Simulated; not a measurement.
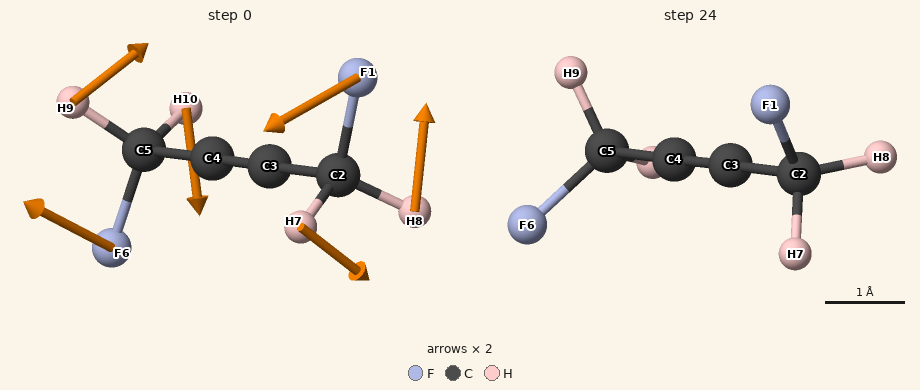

The structure of C4H4F2 before (left) and after (right) a relaxation, at one scale. The orange arrows give the displacements, magnified 2 times.

Style: ball-and-stick. Shown from a free direction.

The start comes from PBE-D4/def2-SVP.

Method: RKS PBE0-D4/def2-TZVP. (force threshold 0.005 eV/Å; at most 150 steps)

Question: Describe what moved and what it gained.

Answer: The largest moves after the best rigid fit, 0.79 Å, are those of F1 and F6. By element the largest moves are F 0.79 Å, H 0.70 Å, C 0.04 Å. Among the contacts that change: C3–C4 1.223 → 1.201 Å, C2–H7 1.115 → 1.095 Å, C2–C3 1.462 → 1.448 Å, C5–F6 1.387 → 1.381 Å. Over 21 accepted moves (24 points after the start) the energy falls by 10.1 kJ/mol. The largest force component goes from 1.8 to 0.0032 eV/Å. The line search rejected the trial steps at points 12, 16, 18 of the run, counted from 0.

A run of the PBE0-D4/def2-TZVP relaxation behind this (10 atoms in its input) took 64 s of wall time on 4 threads of Arm Neoverse V2. Launch command: `dft run in.yaml --threads 4 --pin off --events-out ev --progress --plain --max-ram 10444MiB`. The host was shared, and the program was a development build.
